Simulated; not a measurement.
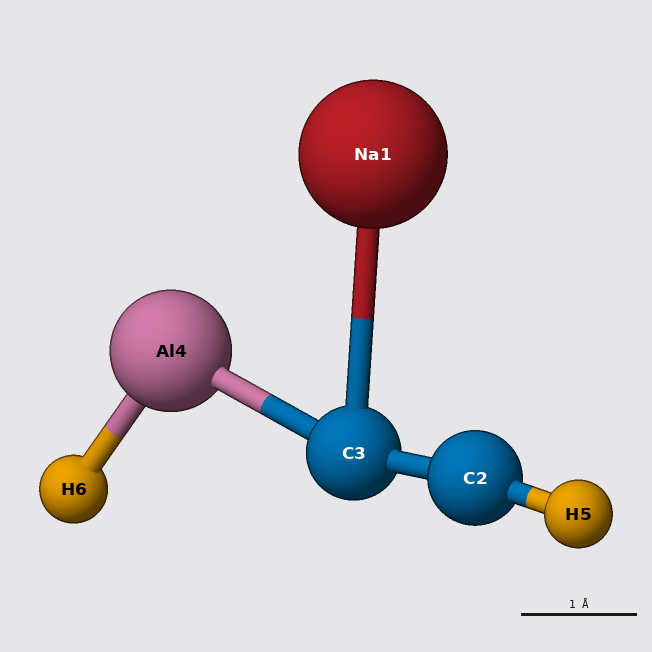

The view is orthographic, and the bar gives the scale. Computed geometry: PBE-D4/def2-SVP optimisation. No frequency run is at hand to confirm it as a minimum.

Give an XYZ file in the frame of the picture: x to the right, y up, z towards the viewer, origin at the mean of the atomic positions.

```xyz
6
C2H2AlNa
Na   0.31   2.20   0.50
C    1.20  -0.62   0.66
C    0.14  -0.40   0.03
Al  -1.45   0.49  -0.84
H    2.10  -0.94   1.17
H   -2.30  -0.72  -1.53
```

Time and hardware: the run behind this (6 atoms in its input) took 33 s of wall time on 2 threads of Arm Neoverse V1. The host was shared with other jobs. The program was a development build.
